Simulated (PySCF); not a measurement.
```xyz
2

H     0.0000    0.0000   -1.4586
Se    0.0000    0.0000    0.0184
```

These are results of PySCF 2.14.0, PBE0/aug-pcseg-1, non-relativistic, at a bond length of 1.477 Å, not measurements.

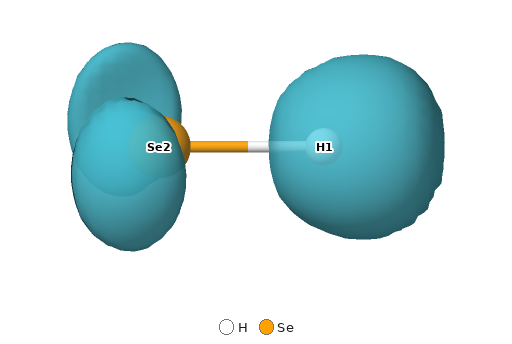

SeH (doublet). Isosurface of the ELF at 0.9 (cyan), seen from one side. Core shells and regions of very low density are left out.

**Identify the bonds, lone pairs and shells in this picture.**

The ELF exceeds this value in one region around a hydrogen nucleus and two lobes on Se, pointing away from the bonds (non-bonding electrons, which may merge into one lobe).

Values along some short contacts:
Se–H (1.48 Å): the ELF climbs to about 1 towards the hydrogen, as it does in any bond to H.
